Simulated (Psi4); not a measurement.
**C2F4 (SMILES FC(F)=C(F)F): HF/STO-3G**

Aim: the vertical ionisation energy of C2F4 at HF/STO-3G, from 2 runs. 

Program for the calculation: Psi4 1.11.

## Step 1: Starting point

The species is C2F4 (6 atoms), meant as a singlet with charge 0. As SMILES, `FC(F)=C(F)F`. Geometry: relaxed at PBE0-D4/def2-TZVP.

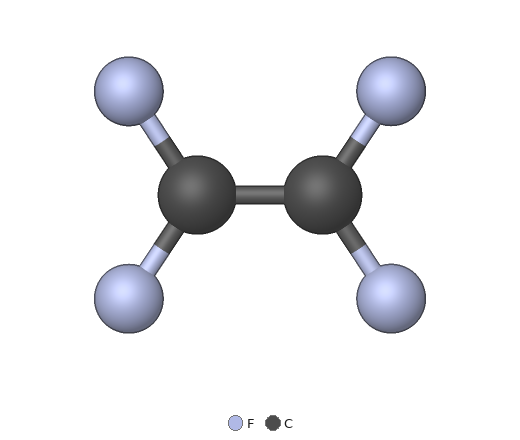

The structure, seen from a chosen angle (fluorine light blue, carbon dark grey).

## Step 2: Energy and gradient at HF/STO-3G

Input file c2f4.py:

```python
import psi4

psi4.set_memory('1600 MB')
psi4.set_num_threads(1)
psi4.set_output_file('output.dat', False)

geom = psi4.geometry("""
0 1
F
C 1 1.310403
F 2 1.310461 1 113.27803
C 2 1.31998 1 123.36136 3 -179.99481
F 4 1.310425 2 123.36791 1 -0.00722
F 4 1.310477 5 113.2713 2 179.99658
units angstrom
symmetry c1
""")

psi4.set_options({
    'basis': 'STO-3G',
    'puream': True,
    'e_convergence': 1e-09,
    'd_convergence': 1e-08,
    'scf_type': 'pk',
})

energy_value, wavefunction = psi4.gradient('scf', return_wfn=True)
psi4.oeprop(wavefunction, 'MAYER_INDICES', 'QUADRUPOLE', 'DIPOLE')
print('gradient / Eh bohr^-1')
print(energy_value.np.round(6))
print(f'energy = {wavefunction.energy():.10f} Eh')
```

Run with:

```
$ python c2f4.py
```

output.dat:

```text
[...]
  Running in c1 symmetry.
[...]
  Nuclear repulsion =  245.555227630409746
[...]
  Multiplicity = 1
[...]
  Nalpha       = 24
  Nbeta        = 24
[...]
    Number of basis functions: 30
[...]
   @RHF iter   1:  -466.71995273693233   -1.96763e+00   1.62698e-02 ADIIS/DIIS
[...]
   @RHF iter  10:  -466.89727787440245   -5.11591e-13   1.03835e-09 DIIS
[...]
    Orbital Energies [Eh]
    ---------------------
    Doubly Occupied:
       1A    -26.010254     2A    -26.010242     3A    -26.010170
       4A    -26.010094     5A    -11.198638     6A    -11.197884
       7A     -1.610424     8A     -1.592325     9A     -1.541097
      10A     -1.529902    11A     -1.000397    12A     -0.756842
      13A     -0.708037    14A     -0.684548    15A     -0.673928
      16A     -0.603900    17A     -0.600630    18A     -0.556610
      19A     -0.527483    20A     -0.524216    21A     -0.502987
      22A     -0.502571    23A     -0.465067    24A     -0.269224
[...]
  @RHF Final Energy:  -466.89727787440245
   => Energetics <=
    Nuclear Repulsion Energy =            245.5552276304097461
    One-Electron Energy =               -1142.7300748279478739
    Two-Electron Energy =                 430.2775693231357081
    Total Energy =                       -466.8972778744024481
[...]
  -Total Gradient:
     Atom            X                  Y                   Z
    ------   -----------------  -----------------  -----------------
       1       -0.000003990996    -0.000959800728     0.058879378390
       2        0.000006208437    -0.029326357722    -0.019370106127
       3       -0.000000770943     0.053632400638    -0.024123349401
       4       -0.000004834069     0.029346066560     0.019245874338
       5        0.000001150094    -0.053669331703     0.024152235270
       6        0.000002237478     0.000977022956    -0.058784032469
[...]
 Multipole Moments:
 ------------------------------------------------------------------------------------
     Multipole            Electronic (a.u.)      Nuclear  (a.u.)        Total (a.u.)
 ------------------------------------------------------------------------------------
 L = 1.  Multiply by 2.5417464519 to convert [e a0] to [Debye]
 Dipole X            :         -0.0000004            0.0000084            0.0000080
 Dipole Y            :         -0.0000173           -0.0000045           -0.0000218
 Dipole Z            :         -0.0000790           -0.0000547           -0.0001337
 Magnitude           :                                                    0.0001357
 L = 2.  Multiply by 1.3450342976 to convert [e a0^2] to [Debye ang]
 Quadrupole XX       :        -18.8264957            0.0000007          -18.8264950
 Quadrupole XY       :          0.0081549           -0.0081240            0.0000309
[...]
```

On the terminal:

```text
gradient / Eh bohr^-1
[[-4.0000e-06 -9.6000e-04  5.8879e-02]
 [ 6.0000e-06 -2.9326e-02 -1.9370e-02]
 [-1.0000e-06  5.3632e-02 -2.4123e-02]
 [-5.0000e-06  2.9346e-02  1.9246e-02]
 [ 1.0000e-06 -5.3669e-02  2.4152e-02]
 [ 2.0000e-06  9.7700e-04 -5.8784e-02]]
energy = -466.8972778744 Eh
```

Wall time 1.8 s (1 thread of Intel Xeon Platinum 8375C at 2.90GHz (Ice Lake), shared host); peak memory 0.18 GiB.

## Step 3: The doublet cation, same level

Input file c2f4.dat:

```
memory 1600 mb

molecule molecule1 {
  1 2
  F      2.20946778    -2.14389429    -1.33792610
  C      0.38266954    -1.20980266     0.04856596
  F     -0.63778257    -2.87351755     1.57281905
  C     -0.35602440     1.16936253    -0.07766774
  F      0.66423873     2.83326638    -1.60173186
  F     -2.18301162     2.10345415     1.30882431
  units au
  symmetry c1
}

set {
  reference uhf
  puream true
  e_convergence 1e-09
  d_convergence 1e-08
  scf_type pk
  maxiter 200
}

e, wfn = gradient("hf/STO-3G", return_wfn=True)
oeprop(wfn, "LOWDIN_CHARGES", "DIPOLE", "MAYER_INDICES")
```

Run with:

```
$ psi4 c2f4.dat c2f4.out -n 1
```

c2f4.out:

```text
[...]
  Running in c1 symmetry.
[...]
  Nuclear repulsion =  245.555220822946922
[...]
  Multiplicity = 2
[...]
  Nalpha       = 24
  Nbeta        = 23
[...]
    Number of basis functions: 30
[...]
   @UHF iter   1:  -466.34399885404696   -1.59167e+00   2.12104e-02 ADIIS/DIIS
[...]
   @UHF iter  13:  -466.63920418825955   -2.84217e-13   3.05904e-09 DIIS
[...]
   @S^2 Observed:                7.524394751E-01
[...]
    Orbital Energies [Eh]
    ---------------------
    Alpha Occupied:
       1A    -26.408084     2A    -26.408069     3A    -26.407996
       4A    -26.407921     5A    -11.628137     6A    -11.627400
       7A     -1.957327     8A     -1.936025     9A     -1.883797
      10A     -1.871814    11A     -1.394087    12A     -1.091759
      13A     -1.046975    14A     -1.037233    15A     -1.025310
      16A     -0.949389    17A     -0.936553    18A     -0.890236
      19A     -0.869965    20A     -0.866363    21A     -0.835328
      22A     -0.834959    23A     -0.806154    24A     -0.645737
    Alpha Virtual:
      25A     -0.089211    26A      0.118390    27A      0.202611
[...]
  @UHF Final Energy:  -466.63920418825955
   => Energetics <=
    Nuclear Repulsion Energy =            245.5552208229469215
    One-Electron Energy =               -1126.0021401779308690
    Two-Electron Energy =                 413.8077151667243925
    Total Energy =                       -466.6392041882595549
  UHF NO Occupations:
  HONO-2 :   22  A 1.9996870
  HONO-1 :   23  A 1.9995319
[...]
  -Total Gradient:
     Atom            X                  Y                   Z
    ------   -----------------  -----------------  -----------------
       1       -0.007712371839    -0.003187246455     0.008294904222
       2       -0.051844187583     0.167103164158    -0.008887951666
       3        0.008380465051     0.000896675695    -0.008140999826
       4        0.051930134629    -0.167132841689     0.008821243941
       5       -0.008407770535    -0.000910431349     0.008170909744
       6        0.007653730276     0.003230679641    -0.008258106413
[...]
 Multipole Moments:
 ------------------------------------------------------------------------------------
     Multipole            Electronic (a.u.)      Nuclear  (a.u.)        Total (a.u.)
 ------------------------------------------------------------------------------------
 L = 1.  Multiply by 2.5417464519 to convert [e a0] to [Debye]
 Dipole X            :          0.0000959            0.0000453            0.0001412
 Dipole Y            :         -0.0000482           -0.0000226           -0.0000709
 Dipole Z            :         -0.0000657           -0.0000226           -0.0000884
 Magnitude           :                                                    0.0001810
[...]
```

It took 1.8 s on 1 thread of Intel Xeon Platinum 8375C at 2.90GHz (Ice Lake), shared host; peak memory 0.18 GiB.

## Step 4: What came out

Level: HF/STO-3G.

```
                                          quantity          value
                        singlet C2F4: total energy  -466.89728 Eh
                       singlet C2F4: dipole moment         0.00 D
                         singlet C2F4: HOMO energy       -7.33 eV
                         singlet C2F4: LUMO energy        8.37 eV
                       singlet C2F4: HOMO–LUMO gap       15.70 eV
            singlet C2F4: largest force on an atom     3.028 eV/Å
                      doublet cation: total energy  -466.63920 Eh
doublet cation: HOMO energy (highest over α and β)      -17.57 eV
 doublet cation: LUMO energy (lowest over α and β)       -6.69 eV
                              doublet cation: ⟨S²⟩          0.752
          doublet cation: largest force on an atom     9.011 eV/Å
vertical ionisation energy (to the doublet cation)       7.023 eV
```

What this shows: The vertical ionisation energy comes to 7.02 eV (162 kcal/mol). The largest force (singlet C2F4) is 3.03 eV/Å: the shape isn't a stationary point for this species at this level. The negative HOMO energy of the first species, 7.33 eV, lies 0.30 eV above that difference. In a minimal basis such a difference can be off by several eV, whatever the method.
